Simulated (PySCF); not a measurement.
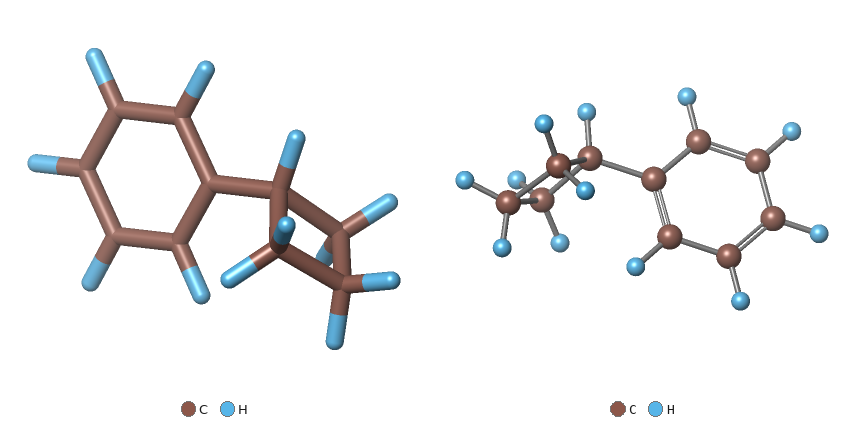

Two views of one molecule.

The computed structure is the end point of a GFN2-xTB optimisation. No frequency run is at hand to confirm it as a minimum.

Describe the molecule.

It has 22 atoms: 10 carbon and 12 hydrogen (C10H12). Its SMILES string is `c1ccc(C2CCC2)cc1`. Independent rings (smallest set): 1 of 4 members, 1 of 6 members, 1 of them aromatic. This geometry has Cs symmetry. Coordination, clear cases only: 6 C trigonal planar.

The parts below concern this one geometry. Atoms keep their numbers from picture to picture.

Electronic properties

No frequency run is at hand to confirm it as a minimum. Properties computed with PBE0/pcSseg-1, gas phase (PySCF 2.14.0).

**Estimate the HOMO energy (Kohn–Sham orbital).**

−6.92 eV.

**What is the LUMO energy (Kohn–Sham orbital)?**

−0.16 eV.

**What is the dipole moment?**

0.40 D.

Bond orders

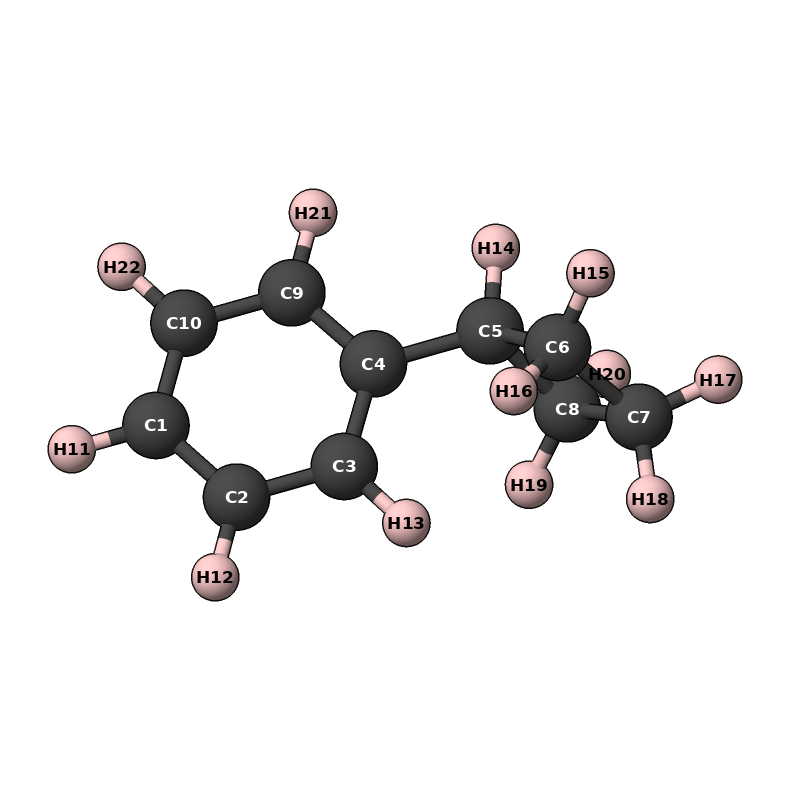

Every bond is drawn as one stick. No frequency run is at hand to confirm it as a minimum. Level of theory: PBE0/pcSseg-1 (PySCF 2.14.0).

List the Mayer bond orders of C1–C2, C1–C10, C2–C3, C3–C4, C4–C5, C4–C9, C5–C6, C6–C7, C9–C10 (bonds between heavy atoms, one of each equivalent set).

```tsv
bond	Mayer order	length (Å)
C1–C2	1.43	1.385
C1–C10	1.44	1.384
C2–C3	1.46	1.382
C3–C4	1.39	1.391
C4–C5	1.00	1.496
C4–C9	1.42	1.389
C5–C6	1.01	1.546
C6–C7	1.05	1.535
C9–C10	1.44	1.384
```

Charges

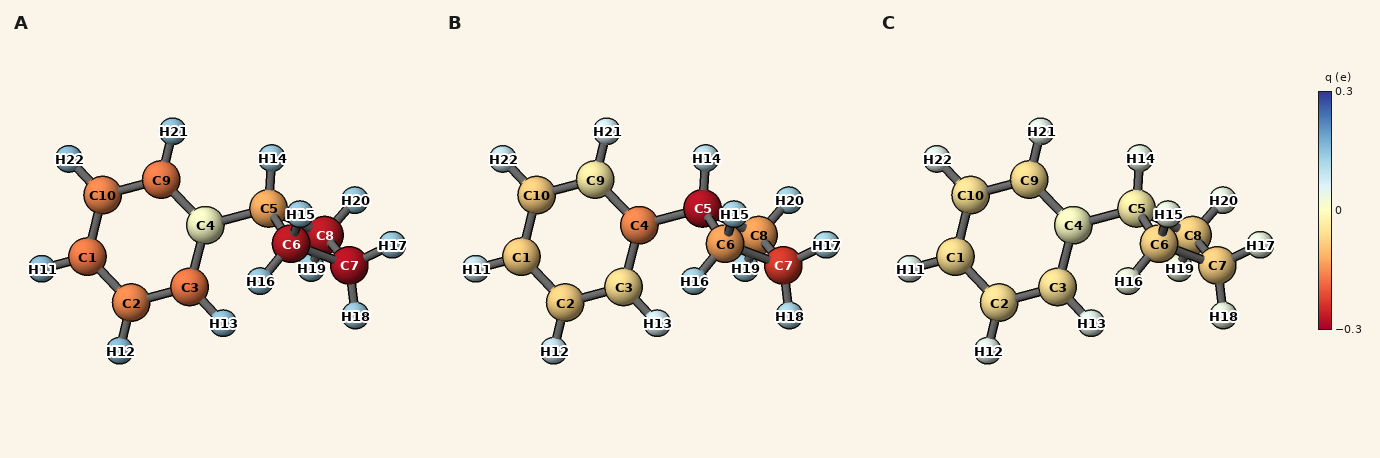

Atomic charges of one calculation by 3 schemes, on one colour scale. No frequency run is at hand to confirm it as a minimum. Level of theory: PBE0/pcSseg-1 (PySCF 2.14.0).

**The schemes are Hirshfeld, IAO, Mulliken. Which panel shows which?**

A IAO, B Mulliken, C Hirshfeld.

List the charges (e), one line for each set of equivalent atoms.

| atom | IAO | Mulliken | Hirshfeld |
| --- | --- | --- | --- |
| C1 | −0.16 | −0.08 | −0.06 |
| C2 | −0.15 | −0.07 | −0.05 |
| C3 | −0.16 | −0.06 | −0.05 |
| C4 | 0.01 | −0.15 | 0.01 |
| C5 | −0.12 | −0.27 | −0.02 |
| C6, C8 | −0.26 | −0.13 | −0.07 |
| C7 | −0.27 | −0.23 | −0.07 |
| C9 | −0.16 | −0.03 | −0.06 |
| C10 | −0.15 | −0.08 | −0.05 |
| H11 | 0.15 | 0.09 | 0.05 |
| H12 | 0.15 | 0.09 | 0.05 |
| H13 | 0.14 | 0.07 | 0.05 |
| H14 | 0.13 | 0.10 | 0.04 |
| H15, H20 | 0.14 | 0.12 | 0.04 |
| H16, H19 | 0.14 | 0.12 | 0.04 |
| H17 | 0.14 | 0.12 | 0.04 |
| H18 | 0.13 | 0.12 | 0.04 |
| H21 | 0.14 | 0.07 | 0.05 |
| H22 | 0.15 | 0.09 | 0.05 |

NMR shielding

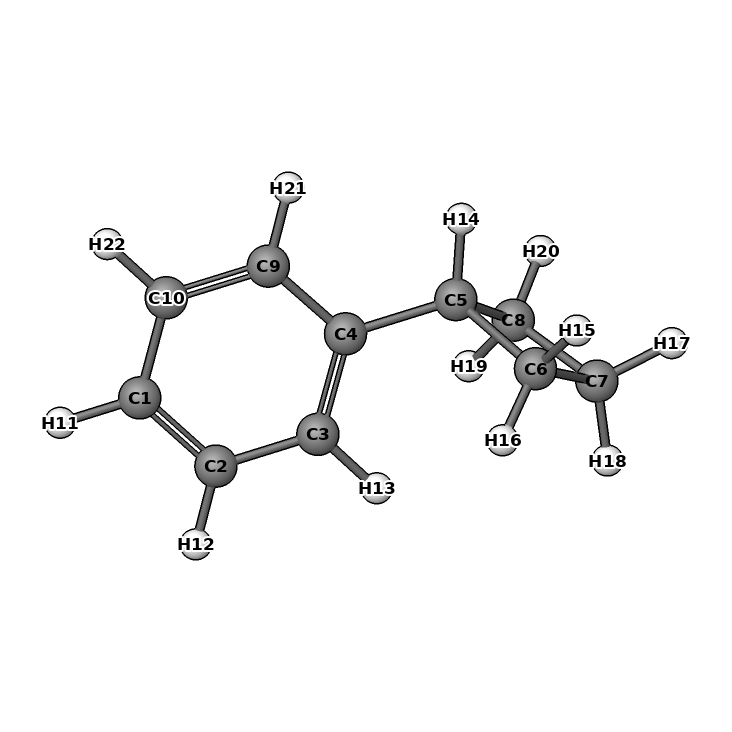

The questions are on isotropic NMR shieldings of the H atoms. No frequency run is at hand to confirm it as a minimum. Properties computed with GIAO PBE0/pcSseg-1 NMR shielding, non-relativistic, gas phase (PySCF 2.14.0).

List the isotropic NMR shieldings of the H atoms.

```json
{"atom": "H11", "σ (ppm)": "24.24"}
{"atom": "H12", "σ (ppm)": "23.97"}
{"atom": "H13", "σ (ppm)": "23.85"}
{"atom": "H14", "σ (ppm)": "28.40"}
{"atom": "H15", "σ (ppm)": "29.06"}
{"atom": "H16", "σ (ppm)": "29.61"}
{"atom": "H17", "σ (ppm)": "29.53"}
{"atom": "H18", "σ (ppm)": "29.57"}
{"atom": "H19", "σ (ppm)": "29.61"}
{"atom": "H20", "σ (ppm)": "29.06"}
{"atom": "H21", "σ (ppm)": "24.37"}
{"atom": "H22", "σ (ppm)": "24.25"}
```

Mulliken values depend strongly on the basis set and can even reverse the polarity of a bond.

Time and hardware: the PBE0/pcSseg-1 NMR shielding run behind this (22 atoms in its input) needed 47 s on one thread (processor not recorded).
